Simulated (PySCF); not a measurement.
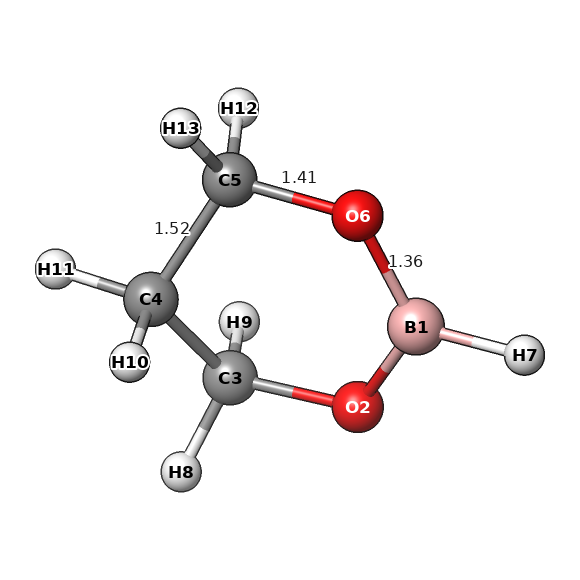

Bond lengths are marked in Å; every bond is drawn as one stick. The computed structure is the end point of a PBE0-D3(BJ)/def2-SVP optimisation. No frequency run is at hand to confirm it as a minimum.

Assign a bond order to each marked bond.

B1–O6 single; C4–C5 single; C5–O6 single.

Give the structure as SMILES.

B1OCCCO1

Cost: the PBE0-D3(BJ)/def2-SVP geometry optimisation behind this (13 atoms in its input) needed 25 s on one thread (processor not recorded).
